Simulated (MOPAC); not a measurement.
**PM6-DH+ (COSMO water) run of CuNH3Br (SMILES [NH3]->[Cu][Br])**

Aim: a geometry optimisation of CuNH3Br. 

Program for the calculation: MOPAC 23.2.5.

11 further runs of the same task are left out: 4 that didn't finish, 7 set aside as unsound or not needed.

## Step 1: Starting point

CuNH3Br has 6 atoms, charge 0, and is taken as a singlet. As SMILES, `[NH3]->[Cu][Br]`. Geometry: a GFN2-xTB relaxation, a rough one for these elements and not checked as a minimum. The run starts from this shape.

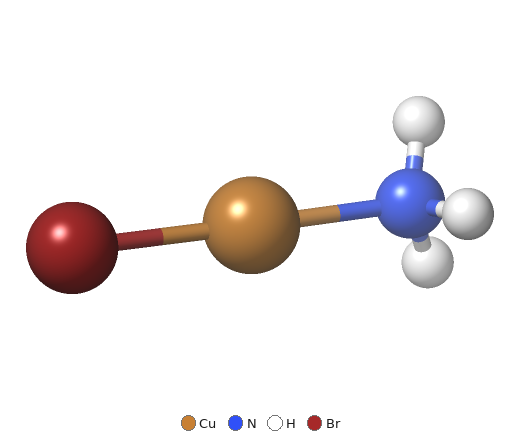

Viewed from a chosen angle; copper orange, nitrogen blue, hydrogen white, bromine red.

## Step 2: A structure relaxation at PM6-DH+ (COSMO water)

The input, calc.py:

```python
from ase.calculators.mopac import MOPAC
from ase.optimize import BFGS
from ase import Atoms

molecule = Atoms(
    ['Cu', 'N', 'H', 'H', 'H', 'Br'],
    positions=[
        [-0.013890, 0.007500, -1.112990],
        [0.001260, -0.002500, 0.848580],
        [-0.413880, 0.854350, 1.205200],
        [0.959370, -0.070720, 1.182090],
        [-0.529060, -0.797750, 1.195520],
        [-0.003810, 0.009120, -3.318390],
    ],
)
pm = MOPAC(label="job", method="PM6-DH+", task="1SCF GRADIENTS EPS=78.4 AUX(PRECISION=6) THREADS=1", charge=0)
molecule.calc = pm
opt = BFGS(molecule, trajectory="opt.traj")
done = opt.run(fmax=0.05, steps=80)
print("converged:", done)
energy = molecule.get_potential_energy()
print("energy / eV: %.6f" % energy)
print("dipole (e A):", molecule.get_dipole_moment().round(4))
print("final positions (A):")
for atom in molecule:
    print(f"{atom.symbol:2s} {atom.x:11.6f} {atom.y:11.6f} {atom.z:11.6f}")
```

The run is started by

```bash
$ export ASE_MOPAC_COMMAND="mopac PREFIX.mop > /dev/null 2>&1"
$ python calc.py
```

Standard output:

```text
Step          Energy          fmax
BFGS:    0        -0.975474        1.678926
BFGS:    1        -1.008256        0.802733
BFGS:    2        -1.020621        0.334815
BFGS:    3        -1.026994        0.268926
BFGS:    4        -1.049150        0.157640
BFGS:    5        -1.050073        0.135083
BFGS:    6        -1.053986        0.011815
converged: True
energy / eV: -1.053986
dipole (e A): [ 0.0033 -0.0056  2.2951]
final positions (A):
Cu   -0.013520    0.007263   -1.137571
N     0.001843   -0.002557    0.799688
H    -0.405395    0.835345    1.239713
H     0.939004   -0.068629    1.222396
H    -0.517018   -0.780649    1.231782
Br   -0.004924    0.009228   -3.355998
```

The calculator wrote job.mop:

```
PM6-DH+ 1SCF GRADIENTS EPS=78.4 AUX(PRECISION=6) THREADS=1 DISP RELSCF=0.0001 
Title: ASE calculation

 Cu -0.013520134597492276 1 0.007263172729125814 1 -1.137571193235105 1
 N  0.0018426283842775436 1 -0.0025573034358621974 1 0.7996879599778002 1
 H  -0.40539465821482096 1 0.8353445594623683 1 1.239712935554019 1
 H  0.9390036661196088 1 -0.06862940741997292 1 1.2223960193946706 1
 H  -0.5170177754831597 1 -0.7806493006831285 1 1.2317818745212652 1
 Br -0.00492373039472434 1 0.009228274196731268 1 -3.355997571837619 1
```

Wall time 0.81 s (1 thread of AMD EPYC 9R14 (Zen 4), shared host).

Step by step:

```
step  energy from the first frame kept (eV)  largest force (eV/Å)
   0                                 0.0000                1.6789
   1                                -0.0328                0.8027
   2                                -0.0451                0.3348
   3                                -0.0515                0.2689
   4                                -0.0737                0.1576
   5                                -0.0746                0.1351
   6                                -0.0785                0.0118
```

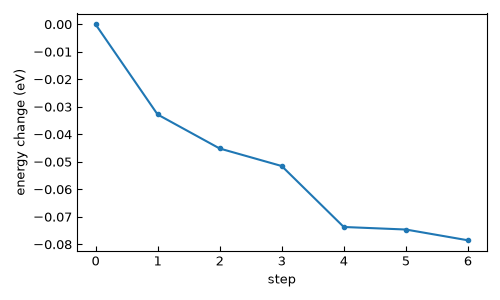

Energy along the run.

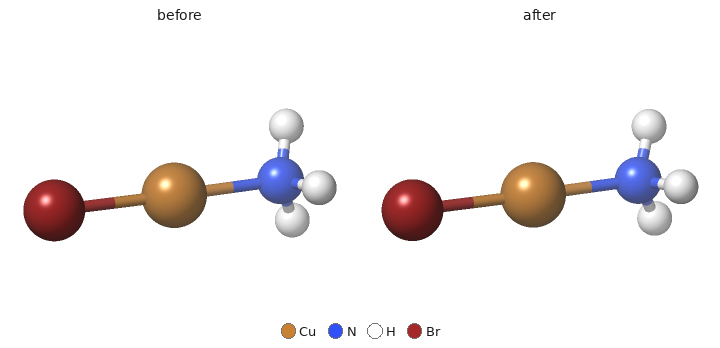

Before and after, at one scale.

After the run. Bond lengths: Cu1–N2 1.937 Å, Cu1–Br6 2.218 Å, N2–H3 1.030 Å, N2–H4 1.030 Å, N2–H5 1.030 Å. Angles: N2–Cu1–Br6 179.3°, Cu1–N2–H3 114.8°, Cu1–N2–H4 114.7°, Cu1–N2–H5 114.8°, H3–N2–H4 103.7°, H3–N2–H5 103.7°, H4–N2–H5 103.7°.

## Step 3: Outcome

At PM6-DH+ (COSMO water):

| quantity | value |
| --- | --- |
| total energy at the end | -40.77815 Eh |
| dipole moment | 11.02 D |
| HOMO energy | -10.03 eV |
| LUMO energy | 1.50 eV |
| HOMO–LUMO gap | 11.52 eV |
| dispersion energy | -0.94 kJ/mol |
| heat of formation | -24.3 kcal/mol |

What this shows: At the final geometry: Bond lengths: Cu1–N2 1.937 Å, Cu1–Br6 2.218 Å, N2–H3 1.030 Å, N2–H4 1.030 Å, N2–H5 1.030 Å. Angles: N2–Cu1–Br6 179.3°, Cu1–N2–H3 114.8°, Cu1–N2–H4 114.7°, Cu1–N2–H5 114.8°, H3–N2–H4 103.7°, H3–N2–H5 103.7°, H4–N2–H5 103.7°. The optimisation took 6 steps and changed the energy by -0.079 eV.
